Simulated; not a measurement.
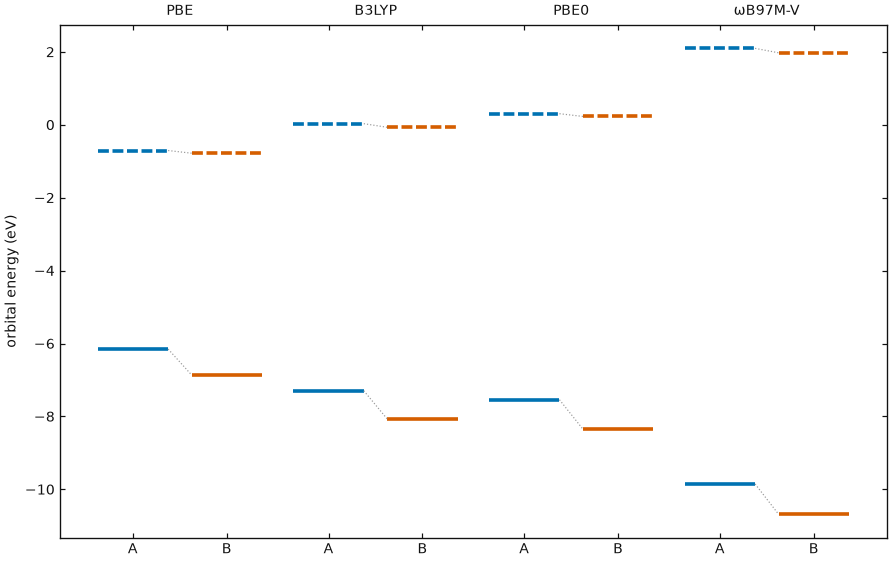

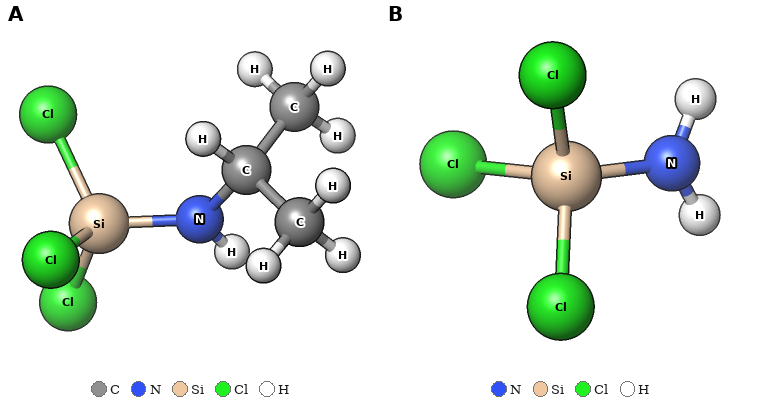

One change: A, C₃H₈Cl₃NSi (SMILES CC(C)N[Si](Cl)(Cl)Cl), becomes B, SiNH₂Cl₃ (SMILES N[Si](Cl)(Cl)Cl). C₃H₇ on N is replaced by H. HOMO (solid) and LUMO (dashed) computed in def2-TZVPP at PBE0-D4/def2-TZVP geometries, both minima by their frequencies, gas phase. Empty levels above zero depend strongly on the basis.

What does the change do to HOMO and LUMO?

Answer. PBE: the HOMO falls by 0.71 eV, the LUMO falls by 0.07 eV, and the separation goes from 5.45 to 6.08 eV. B3LYP: the HOMO falls by 0.78 eV, the LUMO falls by 0.10 eV, and the separation goes from 7.33 to 8.00 eV. PBE0: the HOMO falls by 0.81 eV, the LUMO falls by 0.08 eV, and the separation goes from 7.85 to 8.58 eV. ωB97M-V: the HOMO falls by 0.83 eV, the LUMO falls by 0.12 eV, and the separation goes from 11.95 to 12.66 eV.

Do the functionals agree on the effect?

Answer. They agree on the direction for both levels; the HOMO shift lies between −0.83 and −0.71 eV and the LUMO shift between −0.12 and −0.07 eV, while the separations themselves differ by up to 6.6 eV between functionals.

Known limits of this run: one conformer of each flexible molecule.
